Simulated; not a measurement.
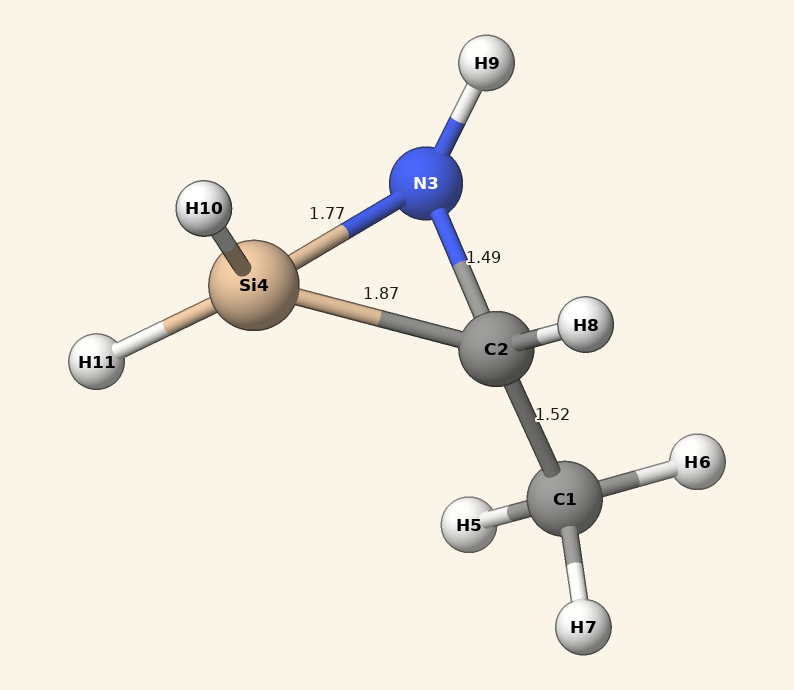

The numbers beside the sticks are distances in Å. Sticks don't show bond order. Computed geometry: PBE-D4/def2-SVP optimisation. No frequency run is at hand to confirm it as a minimum.

Q: Assign a bond order to each marked bond.

A: C1–C2 single; C2–N3 single; C2–Si4 single; N3–Si4 single.

Q: Give the structure as SMILES.

A: C[C@H]1N[SiH2]1

The calculation behind this (11 atoms in its input) took 18 s of wall time on 2 threads of Arm Neoverse V1. The host was shared, so the time is rough. The program was a development build.
